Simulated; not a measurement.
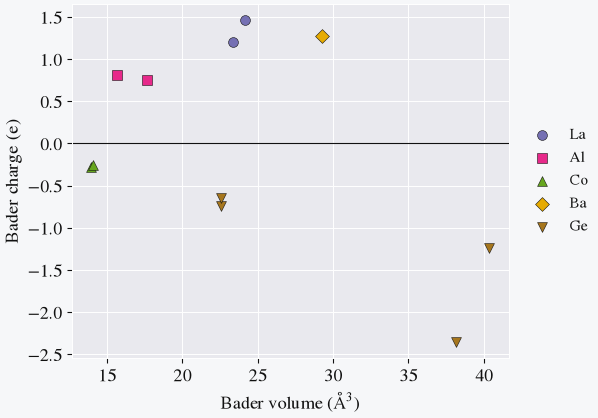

Bader charges of the atoms (positive: electrons lost), against the volumes of their basins.

System: BaLa₂Al₂Co₂Ge₄ (interface cell), 11 atoms in the cell.

DFT with a composed functional (r2SCAN exchange, PBEsol correlation), PAW plane waves, no spin polarisation, 4×4×2 k mesh, 500 eV cutoff.

What are the charges by element?

Answer. The Bader charges are La from +1.21 to +1.46 e, Ba +1.28 e, Al from +0.75 to +0.82 e, Co −0.27 e and Ge from −2.35 to −0.65 e. Summed over the cell, La gives up most (2.7 e) and Ge takes most (5.0 e).

Which atoms take the most room?

Answer. Ge has the largest basins, 30.9 Å³ on average, and Co the smallest, 14.0 Å³.

Are all Ge atoms alike?

Answer. The charges of the Ge atoms differ by up to 1.71 e, so they sit on unlike sites.

The atoms aren't at rest in this cell (largest force 5.6 eV/Å), so the relaxed material can differ.

Run time: the run behind this (11 atoms in its input) took 5.9 min (wall time) on one thread (processor not recorded). The program was a development build.
